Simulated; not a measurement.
AlBiH2: geometry relaxation (part 1 of 2)

AlBiH2 (slab, 8 atoms in the cell), computed with DFT PBE+D3(BJ), scalar-relativistic, plane waves, PAW, no spin polarisation.

The input holds or restrains some coordinates. Forces given for the steps count only the free coordinates.

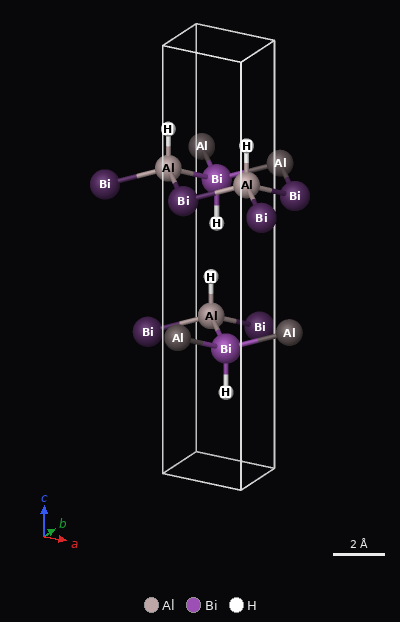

*The starting structure (ball-and-stick view of the cell of the calculation, with the vacuum cut short, seen slightly off an axis; neighbours outside the cell are drawn fainter). An atom can appear more than once, as a periodic image.*

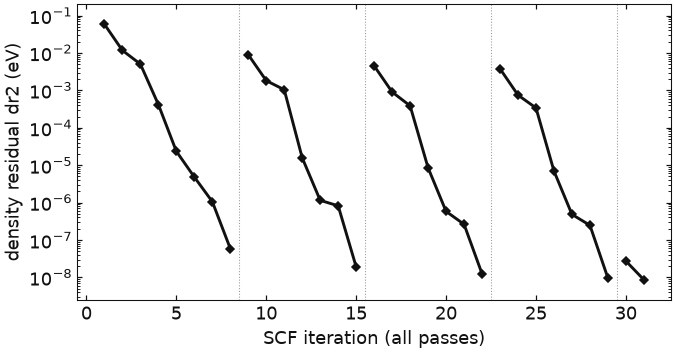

*Convergence of the self-consistent field: density residual dr2 against the SCF iteration. The dotted lines part the SCF passes of the relaxation: geometry steps, rejected trials and re-solves on a re-selected basis.*

The 5 passes take 2 to 8 iterations each, 31 in all.

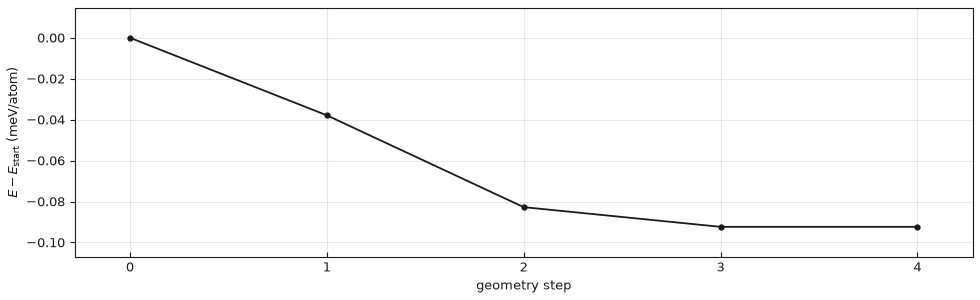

*Progress of the restrained relaxation, step by step (the first geometry is step 0 here and step 1 in the log).*

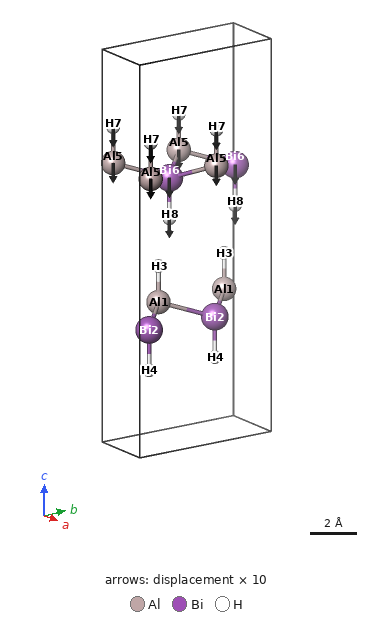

*The starting structure with the displacements as black arrows, magnified 10 times (ball-and-stick view of the 1 × 2 repeat of the cell, with the vacuum cut short, seen slightly off an axis).*

The largest moves, 0.092 Å, are those of Al5 and H7. Largest moves by element: Al 0.092 Å, H 0.092 Å, Bi 0.091 Å. The lattice vectors keep their values. The energy falls by 0.1 meV per atom in 4 geometry steps. Largest force component: 0.025 eV/Å at the start, 0.0017 eV/Å at the end. (Atoms are counted from 1 in the order of the input.)

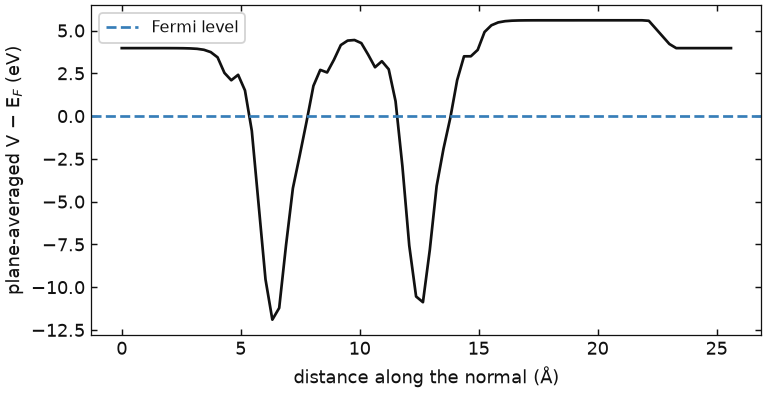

*Plane average of the electrostatic potential energy of an electron across the cell, from the Fermi level.*

The vacuum level lies 5.60 eV above the Fermi level on the upper side and 3.97 eV on the lower.

The input that produced these results follows, with the program's output.

### Input file
```yaml
crystal:
  lattice:
    - [4.5707520154, 0.0, 0.0]
    - [-2.2853760077, 3.9583873597, 0.0]
    - [0.0, 0.0, 25.8921331659]
  atoms:
    - { symbol: Al, position: [0.3333333333, 0.6666666667, 0.2740068378] }
    - { symbol: Bi, position: [0.6666666667, 0.3333333333, 0.2428637682] }
    - { symbol: H, position: [0.3333333333, 0.6666666667, 0.3356932572] }
    - { symbol: H, position: [0.6666666667, 0.3333333333, 0.1737979629] }
    - { symbol: Al, position: [0.0, 1.1666666667, 0.5143223403] }
    - { symbol: Bi, position: [0.3333333333, 0.8333333333, 0.4828642457] }
    - { symbol: H, position: [0.0, 1.1666666667, 0.5759022874] }
    - { symbol: H, position: [0.3333333333, 0.8333333333, 0.4137079707] }
basis:
  ecutwfc: 420
kpoints:
  mp_grid: { grid: [6, 6, 1] }
hamiltonian:
  xc: pbe
  dispersion: d3bj
scf:
  occupations: { method: gaussian, width: 0.05 }
output:
  forces: true
  eigenvalues: true
relax:
  adjacent_minimum: "off"
  f_tol: 0.003
  max_steps: 20
  constraints: [{ site: 3 }, { sites: [0, 1, 2, 4, 5, 6, 7], fix: xy }]
efield:
  axis: 3
  dipole_correction: true
  ramp_width: 0.04
```

Launched with:
```bash
dft run input.yaml --threads 1 --pin off --max-ram 3072MiB --backend cpu --events-out ev --progress --plain --runs-dir out
```

### The program's output
```
Engine: dft, x86_64-unknown-linux-gnu
Pseudopotentials: kind: paw
Pseudopotential: Al, paw, valence charge 3, recommended cutoff 420 eV (normal), Al.paw
Pseudopotential: Bi, paw, valence charge 15, recommended cutoff 420 eV (normal), Bi.paw
Pseudopotential: H, paw, valence charge 1, recommended cutoff 420 eV (normal), H.paw
Functional definition: PBE
  parameter kappa = 0.804
  parameter beta = 0.06672455060314922
  exchange = pbe_x(kappa = kappa, mu = beta*pi^2/3)
  correlation = pbe_c(beta = beta)
Crystal: 8 atoms, lattice volume = 468.461 Å³
Basis set: ecut = 420 eV, 9201 PW (Γ), exchange–correlation on 64×64×360 points (8 copies of the dense FFT grid, shifted against one another)
Bands: 28, of which v1, the nominal top of the filled ones, is band 20 counted from 1 (19 counted from 0)
Symmetry: 1 space group operations
Space group: P1 (ITA 1), of the structure as read, at distance tolerance 7.8e-5 Å
k-points: 20 of 36 (time reversal used)
Non-local potential: Al, projectors of the file, l = 0: 2, l = 1: 2, l = 2: 1
Non-local potential: Bi, projectors of the file, l = 0: 2, l = 1: 2, l = 2: 2, l = 3: 2
Non-local potential: H, projectors of the file, l = 0: 2, l = 1: 1
PAW form: soft (Blöchl's): semilocal exchange-correlation on the pseudo side does not see the compensation charge
PAW one-centre angular grid: Al, 110 points (default); XC on 64 Gauss nodes
PAW one-centre angular grid: Bi, 590 points (default); XC on 64 Gauss nodes
PAW one-centre angular grid: H, 110 points (default); XC on 64 Gauss nodes
Initial density: superposition of atomic densities (neutral atoms: chi_scale 0, normalization atom), corrected by the library's trained network
Initial wavefunctions: pseudopotential atomic-orbital guess
Functional: x = pbe(κ = 0.804, μ = 0.2195149727645171), c = pbe(β = 0.06672455060314922)
SCF iter   1: F=—  HF=-25930.316968 eV  |F-HF|=—  |Δ(HF+E_count)|=         —  Δρ=1.95e-3  dr2=5.86e-2  ethr=1.77e-3  p=-0.050 e·Å  D=-1.91e-2 V/Å  ΔV_dip=0.50 eV  dr2_dipole=8.43e-3  V_vac-E_F(+/−)=5.35/4.86 eV  ⟨swp⟩=8.8  Hψ=3309  notcnv=0  defer=2
efield: sawtooth ramp at fractional position 0.8549 (placed from the atoms, in the widest stretch of the axis that holds none; the zero of the levels goes with the place), width 0.0400; the density the first Hamiltonian is built on has a dipole p = -0.050 e·Å; the dipole correction subtracts the counter field D = -1.91e-2 V/Å, which shifts the + side's vacuum level by +0.50 eV against the − side's; the planar-averaged density in the ramp window peaks in size at 2.8e-5 e/Å³
preconditioner: auto → Resta (q_TF=auto, 1.810 Å⁻¹)  ε∞=1.9  [insulator: Δε(μ)=1.058 eV  Ē_g=8.244 eV  σ=0.050 eV  W_gap=1.00  n_scr=56 (ndim 8)  ℏωp=7.7 eV  f_vac=0.577  D(μ)=0.00/eV (n_scr^D=0)  ε∞_Penn≈1.9  vacuum switching on, ρ_ref=4.9e-3 e/Å³]
SCF iter   2: F=—  HF=-25930.301746 eV  |F-HF|=—  |Δ(HF+E_count)|=   1.52e-2  Δρ=8.82e-4  dr2=1.17e-2  ethr=1.46e-4  p=-0.121 e·Å  D=-4.67e-2 V/Å  ΔV_dip=1.21 eV  dr2_dipole=2.68e-4  V_vac-E_F(+/−)=5.51/4.30 eV  ⟨swp⟩=3.2  Hψ=1051  notcnv=0  defer=59
SCF iter   3: F=—  HF=-25930.301919 eV  |F-HF|=—  |Δ(HF+E_count)|=   1.73e-4  Δρ=4.87e-4  dr2=5.04e-3  ethr=2.93e-5  p=-0.142 e·Å  D=-5.50e-2 V/Å  ΔV_dip=1.42 eV  dr2_dipole=6.28e-4  V_vac-E_F(+/−)=5.57/4.15 eV  ⟨swp⟩=2.0  Hψ=1000  notcnv=0  defer=59
SCF iter   4: F=—  HF=-25930.301581 eV  |F-HF|=—  |Δ(HF+E_count)|=   3.37e-4  Δρ=1.93e-4  dr2=4.19e-4  ethr=1.26e-5  p=-0.159 e·Å  D=-6.16e-2 V/Å  ΔV_dip=1.59 eV  dr2_dipole=7.47e-6  V_vac-E_F(+/−)=5.59/4.00 eV  ⟨swp⟩=1.9  Hψ=722  notcnv=0  defer=53
SCF iter   5: F=—  HF=-25930.301836 eV  |F-HF|=—  |Δ(HF+E_count)|=   2.54e-4  Δρ=5.31e-5  dr2=2.35e-5  ethr=1.05e-6  p=-0.161 e·Å  D=-6.21e-2 V/Å  ΔV_dip=1.61 eV  dr2_dipole=2.37e-9  V_vac-E_F(+/−)=5.59/3.98 eV  ⟨swp⟩=2.1  Hψ=738  notcnv=0  defer=51
SCF iter   6: F=—  HF=-25930.301971 eV  |F-HF|=—  |Δ(HF+E_count)|=   1.36e-4  Δρ=1.65e-5  dr2=4.82e-6  ethr=5.87e-8  p=-0.161 e·Å  D=-6.24e-2 V/Å  ΔV_dip=1.61 eV  dr2_dipole=1.38e-6  V_vac-E_F(+/−)=5.59/3.98 eV  ⟨swp⟩=2.0  Hψ=688  notcnv=0  defer=51
SCF iter   7: F=—  HF=-25930.301972 eV  |F-HF|=—  |Δ(HF+E_count)|=   5.37e-7  Δρ=8.71e-6  dr2=1.06e-6  ethr=1.20e-8  p=-0.161 e·Å  D=-6.21e-2 V/Å  ΔV_dip=1.61 eV  dr2_dipole=1.96e-7  V_vac-E_F(+/−)=5.59/3.98 eV  ⟨swp⟩=2.4  Hψ=716  notcnv=0  defer=51
SCF iter   8: F=-25930.301972 eV  HF=-25930.301972 eV  |F-HF|=7.35e-8  |Δ(HF+E_count)|=   7.75e-8  Δρ=3.03e-6  dr2=5.91e-8  ethr=5.62e-10  p=-0.161 e·Å  D=-6.21e-2 V/Å  ΔV_dip=1.61 eV  dr2_dipole=4.43e-9  V_vac-E_F(+/−)=5.59/3.98 eV  ⟨swp⟩=13.9  Hψ=3390  notcnv=0
SCF 1 converged in 8 iterations: F = -25930.301972 eV  dr2 = 5.91e-8
  greatest PAW one-centre occupation: 0.986 electrons in one spin orbital (limit 2), on the Bi atom at site 1 (counted from 0), in its partial waves of l = 2
relax step   1: F+E_penalty+E_count = -25930.30197196 eV  Δ(F+E_penalty+E_count) = +0.000e0 eV  max|allowed force component| = 2.453e-2 eV/Å  Δτ_max = 0.0000 Å  (8 SCF iters, dr2 threshold 2.25e-7 eV, accepted)
Initial density: handed on by an earlier stage of this run
Initial wavefunctions: those handed on with the density
iter 1 solved again at ethr=2.17e-5 eV; its pass at ethr=3.10e-3 eV (dr2=8.68e-3 eV) is discarded
SCF iter   1: F=—  HF=-25930.303802 eV  |F-HF|=—  |Δ(HF+E_count)|=         —  Δρ=1.62e-3  dr2=8.97e-3  ethr=2.17e-5  p=-0.161 e·Å  D=-6.21e-2 V/Å  ΔV_dip=1.61 eV  dr2_dipole=6.65e-5  V_vac-E_F(+/−)=5.58/3.97 eV  ⟨swp⟩=1.7  Hψ=2115  notcnv=0  defer=56
efield: sawtooth ramp at fractional position 0.8549 (handed on by an earlier solve), width 0.0400; the density the first Hamiltonian is built on has a dipole p = -0.161 e·Å; the dipole correction subtracts the counter field D = -6.21e-2 V/Å, which shifts the + side's vacuum level by +1.61 eV against the − side's; the planar-averaged density in the ramp window peaks in size at 2.2e-6 e/Å³
preconditioner: auto → Resta (q_TF=auto, 1.810 Å⁻¹)  ε∞=1.9  [insulator: Δε(μ)=0.286 eV  Ē_g=8.183 eV  σ=0.050 eV  W_gap=1.00  n_scr=56 (ndim 8)  ℏωp=7.7 eV  f_vac=0.583  D(μ)=0.00/eV (n_scr^D=0)  ε∞_Penn≈1.9  vacuum switching on, ρ_ref=4.9e-3 e/Å³]
SCF iter   2: F=—  HF=-25930.302451 eV  |F-HF|=—  |Δ(HF+E_count)|=   1.35e-3  Δρ=7.14e-4  dr2=1.82e-3  ethr=2.17e-5  p=-0.156 e·Å  D=-6.01e-2 V/Å  ΔV_dip=1.56 eV  dr2_dipole=3.98e-5  V_vac-E_F(+/−)=5.54/3.98 eV  ⟨swp⟩=2.0  Hψ=559  notcnv=0  defer=56
SCF iter   3: F=—  HF=-25930.302408 eV  |F-HF|=—  |Δ(HF+E_count)|=   4.33e-5  Δρ=2.80e-4  dr2=1.04e-3  ethr=4.56e-6  p=-0.165 e·Å  D=-6.37e-2 V/Å  ΔV_dip=1.65 eV  dr2_dipole=1.35e-4  V_vac-E_F(+/−)=5.60/3.95 eV  ⟨swp⟩=2.0  Hψ=804  notcnv=0  defer=56
SCF iter   4: F=—  HF=-25930.302225 eV  |F-HF|=—  |Δ(HF+E_count)|=   1.83e-4  Δρ=4.66e-5  dr2=1.57e-5  ethr=2.61e-6  p=-0.160 e·Å  D=-6.18e-2 V/Å  ΔV_dip=1.60 eV  dr2_dipole=2.05e-6  V_vac-E_F(+/−)=5.57/3.97 eV  ⟨swp⟩=2.0  Hψ=606  notcnv=0  defer=56
SCF iter   5: F=—  HF=-25930.302275 eV  |F-HF|=—  |Δ(HF+E_count)|=   4.94e-5  Δρ=1.20e-5  dr2=1.15e-6  ethr=3.93e-8  p=-0.161 e·Å  D=-6.23e-2 V/Å  ΔV_dip=1.61 eV  dr2_dipole=4.11e-8  V_vac-E_F(+/−)=5.58/3.97 eV  ⟨swp⟩=2.0  Hψ=737  notcnv=0  defer=56
SCF iter   6: F=—  HF=-25930.302275 eV  |F-HF|=—  |Δ(HF+E_count)|=   4.40e-7  Δρ=6.62e-6  dr2=8.20e-7  ethr=2.88e-9  p=-0.161 e·Å  D=-6.23e-2 V/Å  ΔV_dip=1.61 eV  dr2_dipole=1.35e-7  V_vac-E_F(+/−)=5.58/3.97 eV  ⟨swp⟩=2.0  Hψ=896  notcnv=0  defer=56
SCF iter   7: F=-25930.302275 eV  HF=-25930.302275 eV  |F-HF|=1.80e-8  |Δ(HF+E_count)|=   1.16e-7  Δρ=2.02e-6  dr2=1.91e-8  ethr=9.40e-11  p=-0.161 e·Å  D=-6.23e-2 V/Å  ΔV_dip=1.61 eV  dr2_dipole=9.00e-10  V_vac-E_F(+/−)=5.58/3.97 eV  ⟨swp⟩=11.8  Hψ=3415  notcnv=0
SCF 2 converged in 7 iterations: F = -25930.302275 eV  dr2 = 1.91e-8
relax step   2: F+E_penalty+E_count = -25930.30227518 eV  Δ(F+E_penalty+E_count) = -3.032e-4 eV  max|allowed force component| = 3.017e-2 eV/Å  Δτ_max = 0.0402 Å  (7 SCF iters, dr2 threshold 3.76e-8 eV, accepted)
```

Timing: the PBE+D3(BJ) relaxation behind this (8 atoms in its input) needed 76 s of wall time on one thread of Intel Xeon Platinum 8488C (Sapphire Rapids), with a peak memory of 0.7 GiB. The host was shared with other jobs. The program was a development build.
